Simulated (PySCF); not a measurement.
# C₂H₁₀O₃Si₂: a tour of settings, part 2 of 2

PySCF 2.14.0. Atoms count from 0. Earlier steps stand in the parts before.

### Step 6. Indirect couplings: PBE0/STO-3G

What the job is given:

```
{"job": {"kind": "j", "xc": "PBE0", "basis": "STO-3G", "scf": {"aux": "def2-universal-jkfit"}}, "charge": 0, "multiplicity": 1}
C     -1.147865     2.343472     0.576088
O     -0.589684     1.752512    -0.565168
Si     0.265412     0.400744    -0.726112
O      1.529631     0.461141     0.288846
C      2.422768    -0.572435     0.592695
O     -0.575620    -0.957885    -0.434755
Si    -1.469177    -1.986389     0.431844
H     -0.361941     2.692201     1.248904
H     -1.785191     1.634399     1.110373
H     -1.748089     3.192814     0.246990
H      0.572060     0.380355    -2.137847
H      1.890989    -1.513304     0.754614
H      3.136052    -0.708455    -0.223455
H      2.960040    -0.295093     1.500672
H     -2.872471    -1.708812     0.129108
H     -1.203065    -1.795668     1.861872
H     -1.030848    -3.307567    -0.015116
```

With the program's defaults for keys left out, this is: PBE0/STO-3G indirect spin-spin coupling, non-relativistic, gas phase.

What it wrote:

```text
final grid: 133616 points
cycle   1  E = -875.3294813401  dE =  9.132e-01  |g| = 8.680e-01  |ddm| = 4.919e+00
cycle   2  E = -875.3356779842  dE = -6.197e-03  |g| = 9.367e-01  |ddm| = 2.616e+00
cycle   3  E = -875.5932136118  dE = -2.575e-01  |g| = 8.870e-02  |ddm| = 1.373e+00
cycle   4  E = -875.5951335996  dE = -1.920e-03  |g| = 4.472e-02  |ddm| = 2.020e-01
cycle   5  E = -875.5957465471  dE = -6.129e-04  |g| = 5.602e-03  |ddm| = 7.084e-02
cycle   6  E = -875.5957570984  dE = -1.055e-05  |g| = 7.251e-04  |ddm| = 9.058e-03
cycle   7  E = -875.5957572640  dE = -1.656e-07  |g| = 1.772e-04  |ddm| = 1.213e-03
cycle   8  E = -875.5957572749  dE = -1.094e-08  |g| = 1.907e-05  |ddm| = 2.880e-04
cycle   9  E = -875.5957572750  dE = -9.186e-11  |g| = 9.019e-06  |ddm| = 3.809e-05
converged SCF energy = -875.5957572750

Indirect spin-spin couplings (Hz)
  i      j    bonds     total        FC       PSO       DSO        SD
  0 C    1 O    1     13.364    12.620     0.914    -0.171         -
  0 C    2 Si   2      2.821     2.657     0.144     0.036    -0.016
  0 C    3 O    3      0.407     0.409     0.001    -0.003         -
  0 C    5 O    3      0.230     0.216     0.008     0.006         -
  0 C    7 H    1    107.039   106.337    -0.235     0.938         -
  0 C    8 H    1    105.137   104.415    -0.240     0.963         -
  0 C    9 H    1    113.665   112.973    -0.194     0.886         -
  0 C   10 H    3      5.234     5.734     0.018    -0.517         -
  0 C   11 H    5     -0.151     0.025     0.007    -0.183         -
  0 C   12 H    5     -0.246     0.006     0.023    -0.275         -
  0 C   16 H    5     -0.264    -0.020     0.012    -0.256         -
  1 O    2 Si   1    -29.409   -24.126    -5.380     0.107    -0.010
  1 O    4 C    3      0.078     0.031    -0.008     0.055         -
  1 O    6 Si   3     -0.270    -0.212    -0.057    -0.016     0.015
  1 O    7 H    2     -1.390    -0.998    -0.400     0.007         -
  1 O    8 H    2     -1.206    -0.815    -0.392     0.001         -
  1 O    9 H    2     -8.430    -7.893    -0.546     0.009         -
  1 O   10 H    2    -28.513   -28.539     0.004     0.022         -
  1 O   11 H    4      0.197     0.004     0.011     0.182         -
  1 O   12 H    4      0.161    -0.013    -0.005     0.179         -
  1 O   13 H    4      0.321     0.172    -0.002     0.152         -
  1 O   14 H    4     -0.326    -0.333     0.010    -0.002         -
  1 O   16 H    4     -0.380    -0.531    -0.018     0.169         -
  2 Si   3 O    1    -29.639   -24.609    -5.118     0.107    -0.020
  2 Si   4 C    2      1.700     1.536     0.133     0.028     0.003
  2 Si   5 O    1    -17.447   -12.764    -4.956     0.116     0.157
  2 Si   6 Si   2     -1.333    -1.836     0.294    -0.044     0.253
  2 Si   7 H    3     -0.120    -0.353     0.183     0.056    -0.006
  2 Si   8 H    3     -0.507    -0.723     0.211    -0.003     0.008
  2 Si   9 H    3     -6.799    -6.987    -0.060     0.334    -0.086
  2 Si  10 H    1   -242.575  -241.908     0.284    -0.689    -0.262
  2 Si  11 H    3     -0.905    -1.056     0.201    -0.051     0.001
  2 Si  12 H    3      0.394     0.211     0.129     0.056    -0.001
  2 Si  13 H    3     -5.920    -6.117    -0.041     0.325    -0.087
  2 Si  14 H    3     -0.048    -0.263     0.082     0.151    -0.019
  2 Si  15 H    3      1.223     1.003     0.145     0.075    -0.001
  2 Si  16 H    3     -3.719    -3.941     0.043     0.209    -0.031
  3 O    4 C    1     13.440    12.600     1.012    -0.172         -
  3 O    6 Si   3     -0.289    -0.206    -0.063    -0.014    -0.005
  3 O    7 H    4     -1.036    -0.897     0.014    -0.153         -
  3 O    9 H    4     -0.545    -0.669    -0.030     0.155         -
  3 O   10 H    2     -3.512    -3.704     0.030     0.162         -
  3 O   11 H    2     -1.229    -0.860    -0.360    -0.009         -
  3 O   12 H    2     -1.882    -1.459    -0.439     0.016         -
  3 O   13 H    2     -8.171    -7.647    -0.530     0.007         -
  3 O   15 H    4     -0.342    -0.315     0.021    -0.048         -
  4 C    5 O    3     -0.039    -0.037     0.011    -0.013         -
  4 C    8 H    5     -0.178    -0.005     0.002    -0.174         -
  4 C   10 H    3     -0.888    -0.674    -0.017    -0.198         -
  4 C   11 H    1    104.928   104.170    -0.233     0.990         -
  4 C   12 H    1    106.883   106.184    -0.227     0.926         -
  4 C   13 H    1    113.470   112.765    -0.193     0.897         -
  4 C   14 H    5     -0.309    -0.058     0.013    -0.265         -
  5 O    6 Si   1     -9.319    -3.528    -5.899     0.084     0.024
  5 O    7 H    4     -0.270    -0.340    -0.022     0.092         -
  5 O    8 H    4     -1.003    -0.890     0.027    -0.140         -
  5 O   10 H    2    -23.240   -23.334     0.072     0.021         -
  5 O   11 H    4     -0.908    -0.755     0.098    -0.251         -
  5 O   14 H    2     -5.367    -5.283    -0.150     0.066         -
  5 O   15 H    2     -0.284    -0.242    -0.121     0.080         -
  5 O   16 H    2    -11.041   -10.930    -0.148     0.037         -
  6 Si   9 H    5      0.180     0.014     0.020     0.137     0.009
  6 Si  10 H    3     -5.319    -5.582     0.038     0.283    -0.058
  6 Si  12 H    5      0.171    -0.013     0.035     0.143     0.006
  6 Si  13 H    5      0.160     0.011     0.023     0.116     0.010
  6 Si  14 H    1   -177.228  -177.529     0.813    -0.322    -0.190
  6 Si  15 H    1   -165.300  -165.628     0.836    -0.332    -0.175
  6 Si  16 H    1   -182.546  -182.810     0.772    -0.323    -0.185
  7 H    8 H    2     -9.616    -8.102     0.520    -2.035         -
  7 H    9 H    2    -11.186    -9.461     0.563    -2.288         -
  7 H   10 H    4     -2.499    -0.978     0.153    -1.675         -
  7 H   11 H    6     -0.480    -0.021     0.048    -0.507         -
  7 H   12 H    6     -0.689    -0.022     0.094    -0.761         -
  7 H   14 H    6     -0.494    -0.016     0.083    -0.560         -
  7 H   16 H    6     -0.859     0.023     0.094    -0.976         -
  8 H    9 H    2    -11.092    -9.425     0.552    -2.219         -
  8 H   10 H    4     -2.492    -0.855     0.160    -1.797         -
  8 H   11 H    6     -0.273     0.003     0.013    -0.290         -
  8 H   12 H    6     -0.890     0.013     0.148    -1.050         -
  8 H   13 H    6     -0.387     0.011     0.040    -0.438         -
  8 H   14 H    6      0.832    -0.053    -0.155     1.040         -
  8 H   15 H    6      0.981    -0.035    -0.173     1.189         -
  8 H   16 H    6     -0.789     0.024     0.037    -0.850         -
  9 H   10 H    4     -1.515    -0.295     0.121    -1.341         -
  9 H   11 H    6     -0.949    -0.026     0.155    -1.079         -
  9 H   12 H    6     -0.953    -0.022     0.154    -1.085         -
  9 H   13 H    6     -0.745     0.005     0.123    -0.874         -
  9 H   14 H    6     -0.160     0.008     0.038    -0.206         -
  9 H   15 H    6     -0.442     0.006     0.093    -0.541         -
  9 H   16 H    6     -0.814     0.110     0.112    -1.036         -
 10 H   11 H    4     -0.745    -0.032     0.068    -0.781         -
 10 H   12 H    4      1.491     1.220    -0.081     0.352         -
 10 H   14 H    4     -1.365    -0.535     0.042    -0.872         -
 10 H   15 H    4      0.239     1.681     0.109    -1.550         -
 10 H   16 H    4     -1.562    -0.920     0.017    -0.658         -
 11 H   12 H    2     -9.640    -8.150     0.514    -2.003         -
 11 H   13 H    2    -10.975    -9.358     0.538    -2.154         -
 11 H   14 H    6     -0.938    -0.025     0.045    -0.958         -
 11 H   15 H    6      1.046    -0.084    -0.190     1.320         -
 11 H   16 H    6      0.939     0.038    -0.158     1.059         -
 12 H   13 H    2    -10.894    -9.149     0.566    -2.311         -
 12 H   14 H    6     -0.973    -0.004     0.115    -1.084         -
 12 H   15 H    6     -0.526     0.003     0.112    -0.641         -
 12 H   16 H    6     -0.166     0.030     0.026    -0.222         -
 13 H   14 H    6     -0.835     0.072     0.106    -1.013         -
 13 H   16 H    6     -0.464    -0.006     0.077    -0.535         -
 14 H   15 H    2     19.287    21.125     0.075    -1.914         -
 14 H   16 H    2     17.270    19.375     0.105    -2.210         -
 15 H   16 H    2     17.495    19.385     0.083    -1.973         -
```

Wall time 8.2 s (1 thread of Arm Neoverse V1, shared host); peak memory 0.63 GiB.

This basis has no tight s functions, so the Fermi-contact terms are rough.

In short: J(Si2,H10) -242.6 Hz, J(Si6,H14) -175.0 Hz, J(C0,H7) 108.5 Hz (means over like pairs).

### Step 7. Side by side: electronic excitations

Excitations and ground-state properties, with basis size and wall time:

```tsv
run	lowest singlet (eV)	brightest (eV)	f	gap (eV)	α (Å³)	μ (D)	functions	time
PW91/6-31G*	6.13	7.34	0.011	6.09	10.30	1.80	126	35 s
CAM-B3LYP/def2-SVP	7.97	10.21	0.136	11.21	10.22	1.87	156	31 s
```

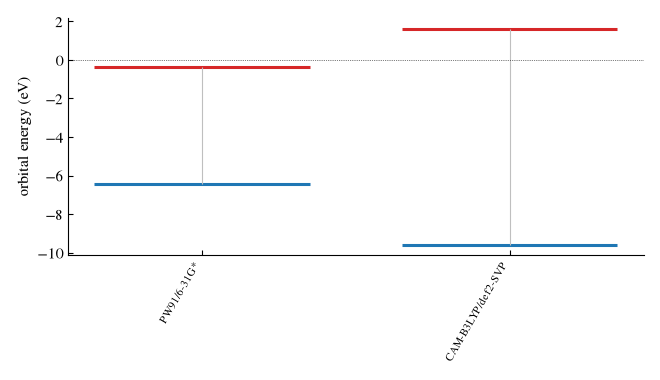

HOMO (blue) and LUMO (red) run by run.

### Step 8. Run by run: spin-spin couplings

Couplings (Hz), each a mean over the pairs like the one named, with basis size and wall time:

```tsv
run	Si2–H10	Si6–H14	C0–H7	O1–Si2	O5–H10	Si2–O5	C0–O1	functions	time
BP86/IGLO-II	-277.5	-186.4	122.0	-33.5	-23.9	-23.0	23.7	240	52 s
PBE0/STO-3G	-242.6	-175.0	108.5	-29.5	-23.2	-17.4	13.4	53	8.2 s
```

### Step 9. Results

What follows sums up all 2 parts.

```
                                                                  quantity                                            value
                                              lowest singlet (PW91/6-31G*)                      6.13 eV (202 nm), f = 0.005
                                  brightest single state of those computed                      state 5, 7.34 eV, f = 0.011
                                                            lowest triplet                                          6.04 eV
potential on the surface of density 0.002 e/bohr³, 1st and 99th percentile                               -1.19 V and 0.93 V
                              largest coupling of the table (BP86/IGLO-II)                      1J(Si,H) Si2–H10, -277.5 Hz
                                               range of the lowest singlet                                  6.13 to 7.97 eV
                                 range of J(Si2,H10), mean over like pairs                              -277.5 to -242.6 Hz
                                             property runs in this session  5, of which 1 failed and 1 gave unsound results
```

What this shows: Single values in the summary come from the first sound run of each kind (PW91/6-31G*; BP86/IGLO-II), which need not be the best level. The lowest singlet, at 6.13 eV, is HOMO→LUMO 0.99 and is weak; of the 6 states computed, the strongest absorption comes from state 5 at 7.34 eV. The lowest triplet lies 0.08 eV below the lowest singlet. At PW91/6-31G*, states above −ε(HOMO) (6.46 eV) lie where TDDFT describes them poorly and they hang on the basis; the brightest is among them. The lowest singlet moves an electron between orbitals on different atoms, a charge-transfer state, which PW91 without long-range exact exchange places too low; its energy and rank are unsure. The basis of PW91/6-31G* has no diffuse functions, so Rydberg states are missing and the high states are unreliable. Of the pairs tabulated at BP86/IGLO-II, Si2–H10 couples most strongly (-277.5 Hz; Fermi contact -277.8 Hz). Couplings across rotatable bonds belong to this one conformer; where others are populated, the observed values are averages. The lowest singlet runs from 6.13 eV (PW91/6-31G*) to 7.97 eV (CAM-B3LYP/def2-SVP), while the orbital gap spans 6.09 to 11.21 eV. The lowest state need not be the same one in every run. The runs solved for a few states only, so the brightest column depends on that window. The coupling Si2–H10, as a mean over pairs of its kind, runs from -277.5 Hz (BP86/IGLO-II) to -242.6 Hz (PBE0/STO-3G). Couplings from bases without tight functions are rough.
